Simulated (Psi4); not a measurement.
**SiHF (SMILES F[SiH]): M06-L/def2-TZVPPD**

Aim: the vertical electron affinity of SiHF at M06-L/def2-TZVPPD, from 2 runs. 

The calculation is run with Psi4 1.11.

2 further runs of the same task are left out: 2 set aside as unsound or not needed.

**1. The system as given**

The species is SiHF (3 atoms), meant as a singlet with charge 0. As SMILES, `F[SiH]`. The shape is that of a PBE0-D4/def2-TZVP optimisation.

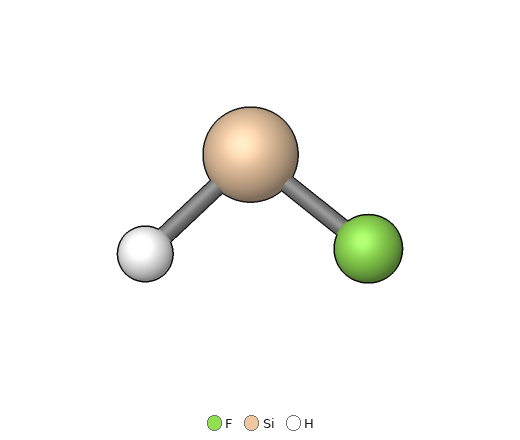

Viewed from a chosen angle; fluorine green, silicon light orange, hydrogen white.

**2. Energy and gradient at M06-L/def2-TZVPPD**

calc.dat

```
memory 2200 MB

molecule {
  F     -2.06017942     0.04610932    -1.13818204
  Si     0.35300084     1.18939362     0.32843440
  H      1.68639159    -1.35795719     0.78480326
  units bohr
  symmetry c1
}

set {
  basis                def2-TZVPPD
  puream               true
  e_convergence        1e-09
  d_convergence        1e-08
  scf_type             pk
  dft_radial_points    99
  dft_spherical_points 590
}

e_tot, wfn = gradient("m06-l", return_wfn=True)
oeprop(wfn, "MAYER_INDICES", "WIBERG_LOWDIN_INDICES", "LOWDIN_CHARGES", title="M06-L")
```

Command:

```sh
$ psi4 -n 1 calc.dat calc.out
```

calc.out, cut to the lines that bear on the results:

```text
[...]
  Running in c1 symmetry.
[...]
  Nuclear repulsion =   48.194575458699951
[...]
  Multiplicity = 1
[...]
  Nalpha       = 12
  Nbeta        = 12
[...]
    Number of basis functions: 105
[...]
   @RKS iter   1:  -389.89087678140186   -3.71840e-01   4.68104e-03 ADIIS/DIIS
[...]
   @RKS iter  11:  -389.96086905161798   -1.40972e-11   9.28486e-09 DIIS
[...]
    Orbital Energies [Eh]
    ---------------------
    Doubly Occupied:
       1A    -65.872352     2A    -24.498023     3A     -5.282503
       4A     -3.598107     5A     -3.591983     6A     -3.585597
       7A     -1.172488     8A     -0.503874     9A     -0.408705
      10A     -0.404260    11A     -0.370730    12A     -0.221153
[...]
  @RKS Final Energy:  -389.96086905161798
   => Energetics <=
    Nuclear Repulsion Energy =             48.1945754586999513
    One-Electron Energy =                -637.1370150767277210
    Two-Electron Energy =                 230.7186217530554870
    DFT Exchange-Correlation Energy =     -31.7370511866457115
    Empirical Dispersion Energy =           0.0000000000000000
    VV10 Nonlocal Energy =                  0.0000000000000000
    Total Energy =                       -389.9608690516179763
[...]
 Multipole Moments:
 ------------------------------------------------------------------------------------
     Multipole            Electronic (a.u.)      Nuclear  (a.u.)        Total (a.u.)
 ------------------------------------------------------------------------------------
 L = 1.  Multiply by 2.5417464519 to convert [e a0] to [Debye]
 Dipole X            :         -1.7669772            2.1060013            0.3390241
 Dipole Y            :          0.7468742           -0.6919729            0.0549012
 Dipole Z            :         -0.0000001            0.0000000           -0.0000001
 Magnitude           :                                                    0.3434406
[...]
  -Total Gradient:
     Atom            X                  Y                   Z
    ------   -----------------  -----------------  -----------------
       1        0.000776071788     0.000401036861     0.000000000951
       2       -0.002138231415     0.002363196262    -0.000000002071
       3        0.001548374544    -0.002706390759     0.000000001119
[...]
```

Wall time 40 s (1 thread of Intel Xeon Platinum 8175M at 2.50GHz (Skylake/Cascade Lake), shared host); peak memory 1 GiB.

**3. The doublet anion: a single-point energy at UM06-L/def2-TZVPPD**

fhsi.xyz

```xyz
3
FHSi
F     -1.090200     0.024400    -0.602300
Si     0.186800     0.629400     0.173800
H      0.892400    -0.718600     0.415300
```

run.py

```python
import psi4

psi4.set_memory(2200000000)
psi4.set_num_threads(1)
psi4.set_output_file('fhsi.out', False)

with open('fhsi.xyz') as f:
    atoms = ''.join(f.readlines()[2:])
geom = psi4.geometry('-1 2\n' + atoms + 'symmetry c1\nno_reorient\nno_com')

psi4.set_options({
    'reference': 'uks',
    'puream': True,
    'e_convergence': 1e-09,
    'd_convergence': 1e-08,
    'scf_type': 'pk',
    'dft_radial_points': 99,
    'dft_spherical_points': 590,
    'maxiter': 100,
})

energy_value, wavefunction = psi4.energy("m06-l/def2-TZVPPD", molecule=geom, return_wfn=True)
psi4.oeprop(wavefunction, "WIBERG_LOWDIN_INDICES", "MULLIKEN_CHARGES", "LOWDIN_CHARGES", title="M06-L")
print(f'm06-l/def2-TZVPPD energy: {energy_value:.10f} Eh')
```

Command:

```sh
$ python run.py
```

fhsi.out, cut to the lines that bear on the results:

```text
[...]
  Running in c1 symmetry.
[...]
  Nuclear repulsion =   48.194575348987868
[...]
  Multiplicity = 2
[...]
  Nalpha       = 13
  Nbeta        = 12
[...]
    Number of basis functions: 105
[...]
   @UKS iter   1:  -389.82661016839785   -3.07574e-01   5.63942e-03 ADIIS/DIIS
[...]
   @UKS iter  13:  -389.97689759387799   -1.76215e-12   3.81541e-09 DIIS
[...]
   @S^2 Observed:                7.571939522E-01
[...]
  @UKS Final Energy:  -389.97689759387799
   => Energetics <=
    Nuclear Repulsion Energy =             48.1945753489878683
    One-Electron Energy =                -643.2190378083889755
    Two-Electron Energy =                 236.9996901006867063
    DFT Exchange-Correlation Energy =     -31.9521252351636313
    Empirical Dispersion Energy =           0.0000000000000000
    VV10 Nonlocal Energy =                  0.0000000000000000
    Total Energy =                       -389.9768975938779931
[...]
 Multipole Moments:
 ------------------------------------------------------------------------------------
     Multipole            Electronic (a.u.)      Nuclear  (a.u.)        Total (a.u.)
 ------------------------------------------------------------------------------------
 L = 1.  Multiply by 2.5417464519 to convert [e a0] to [Debye]
 Dipole X            :         11.6139617          -11.9132114           -0.2992497
 Dipole Y            :        -16.9080488           15.7085374           -1.1995114
 Dipole Z            :          4.5610242           -4.8607535           -0.2997294
 Magnitude           :                                                    1.2720911
[...]
  Mulliken Charges: (a.u.)
   Center  Symbol    Alpha    Beta     Spin     Total
       1     F     4.66114  4.61895  0.04219 -0.28009
       2    SI     7.71170  6.73081  0.98088 -0.44251
       3     H     0.62716  0.65023 -0.02307 -0.27740
   Total alpha = 13.00000, Total beta = 12.00000, Total charge = -1.00000
  Lowdin Charges: (a.u.)
   Center  Symbol    Alpha    Beta     Spin     Total
       1     F     4.88544  4.71692  0.16852 -0.60236
       2    SI     7.38231  6.64695  0.73537 -0.02926
       3     H     0.73225  0.63614  0.09611 -0.36838
[...]
```

On the terminal:

```text
m06-l/def2-TZVPPD energy: -389.9768975939 Eh
```

Wall time 50 s (1 thread of Intel Xeon Platinum 8175M at 2.50GHz (Skylake/Cascade Lake), shared host); peak memory 1 GiB.

**4. Outcome**

At M06-L/def2-TZVPPD:

```
                                         quantity          value
                       singlet SiHF: total energy  -389.96087 Eh
                      singlet SiHF: dipole moment         0.87 D
                        singlet SiHF: HOMO energy       -6.02 eV
                        singlet SiHF: LUMO energy       -3.20 eV
                      singlet SiHF: HOMO–LUMO gap        2.82 eV
           singlet SiHF: largest force on an atom     0.164 eV/Å
                      doublet anion: total energy  -389.97690 Eh
doublet anion: HOMO energy (highest over α and β)        2.35 eV
 doublet anion: LUMO energy (lowest over α and β)        3.50 eV
                              doublet anion: ⟨S²⟩          0.757
vertical electron affinity (to the doublet anion)       0.436 eV
```

At fixed nuclei the extra electron is bound by 0.44 eV (10.1 kcal/mol). The HOMO (doublet anion) lies at positive energy, 2.35 eV, as semi-local functionals often give for anions; only total energies tell whether the electron is bound.
